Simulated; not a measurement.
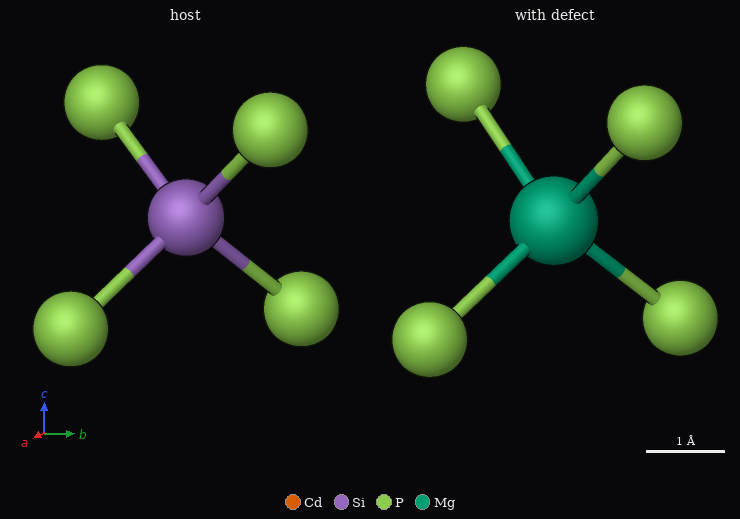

Left: perfect CdSiP2. Right: the same region with one point defect, after relaxing the atoms in a supercell of 64 sites. The picture is a ball-and-stick view of the atoms within 3.8 Å of one point, seen slightly off an axis.

Computed with DFT, PBEsol, PAW, plane waves. Set-up: plane-wave cutoff 420 eV; k-point mesh 1 × 1 × 1; mesh shifted by (0.25, 0.25, 0.25); no spin polarisation. Fermi-Dirac smearing of 0.01 eV. The axes drawn are those of the host's conventional cell.

**Which defect is it?**

A silicon atom is replaced by magnesium.

The charge state of the cell is 0.

**How does the lattice respond?**

In the host the Si atom has 4 P at 2.26 Å; the Mg atom ends with 4 P at 2.42 to 2.53 Å. Of the host's atoms, a phosphorus atom moves furthest from its site, by 0.30 Å. The Mg atom itself moves 0.09 Å from where it was put.

The PBEsol relaxation behind this (64 atoms in its input) took 4.5 s of wall time on one NVIDIA GB200 GPU, with 8 threads of Arm Neoverse V2. The machine was shared, so the time is rough. The program was a development build.
